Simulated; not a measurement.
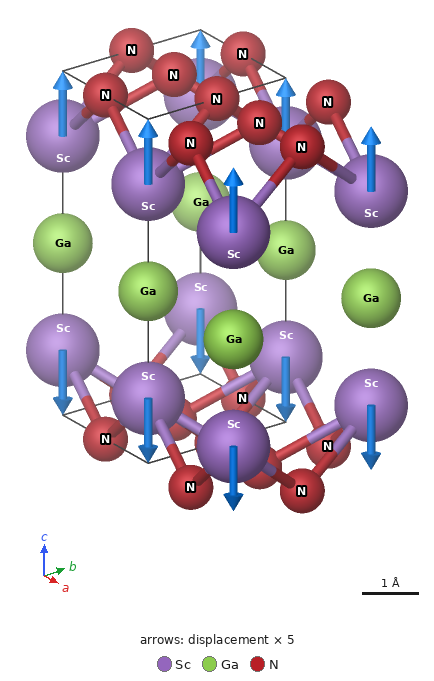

A relaxation of a crystal of Sc2GaN3 (a generated structure, set up in P6/mmm) (coarse preliminary run). The starting structure is drawn; blue arrows show the displacements (the part carried along by the change of the cell is left out), 5 times their true length.

A ball-and-stick model of the cell of the calculation, repeated 2 × 1 × 1 with one cell outlined, seen slightly off an axis.

The calculation used DFT PBE, scalar-relativistic, plane waves, PAW. Settings: plane-wave cutoff 420 eV; k-point mesh 6 × 6 × 4; occupations gaussian; smearing width 0.1 eV; no spin polarisation; cell and atoms relaxed; force threshold 0.04 eV/Å; at most 70 steps.

Q: Atoms of which element are displaced furthest, and by how much?

A: Scandium: up to 0.24 Å, against 0.00 Å for nitrogen.

Q: Describe the change and its energy.

A: The energy falls by 1113 meV per atom in 9 accepted moves (11 points after the start). Largest force component: 9.4 eV/Å at the start, 0.0037 eV/Å at the end. Pressure: 18.67 GPa at the start and 0.05 GPa at the end. The SCF was repeated twice at an unchanged geometry on a basis and grid sized afresh for the cell, which shifted the energy by 53.4 meV per atom at most. The largest moves relative to the cell, 0.24 Å, are those of Sc atoms. N and Ga stay in place. Cell: a = b 4.044 → 3.799 Å (−6.1 %), c 6.358 → 8.276 Å (+30.2 %). Volume +14.9 %. Some distances before and after: Ga–Sc 1.980 → 2.817 Å, Sc–Sc 2.397 → 2.641 Å, N–Sc 2.351 → 2.313 Å. Among the angles between lasting bonds that change: N–Sc–N 118.7° → 110.4°, Sc–N–Sc 61.3° → 69.6°, Sc–N–Sc 118.7° → 110.4°. The space group stays P6/mmm (No. 191).

The PBE cell relaxation behind this (6 atoms in its input) took 52 s (wall time) on one thread of Arm Neoverse V2, with a peak memory of 0.4 GiB. Command: `dft run input.yaml --threads 1 --pin off --max-ram 2560MiB --backend cpu --events-out ev --progress --plain --runs-dir out`. The host was shared with other jobs. The program was a development build.
